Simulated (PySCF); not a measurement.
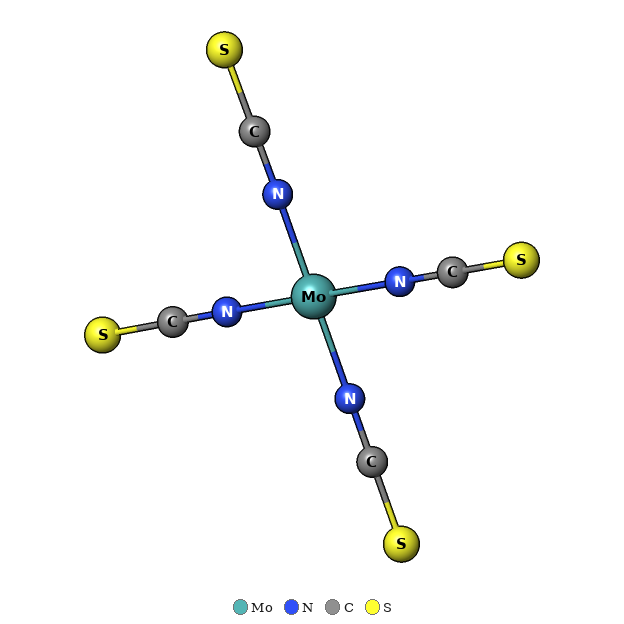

A molecule with one transition-metal atom. The species is neutral and a spin singlet. The geometry was computed by an optimisation with PBE0-D3(BJ)/def2-SVP. No frequency run is at hand to confirm it as a minimum.

Question. What is the coordination number of the metal, and which atoms bind to it?

Answer. Mo binds 4 atoms: 4 N at 1.95 Å. The arrangement is square planar.

Question. Give the formal oxidation state and the d-electron count.

Answer. Mo(IV), d², counting the ligands as closed-shell ions or neutral donors.

Cost: the PBE0-D3(BJ)/def2-SVP geometry optimisation behind this (13 atoms in its input) took 20 min of wall time on one thread of Intel Xeon at 2.5 GHz, with a peak memory of 1.3 GiB. The host was shared with other jobs.
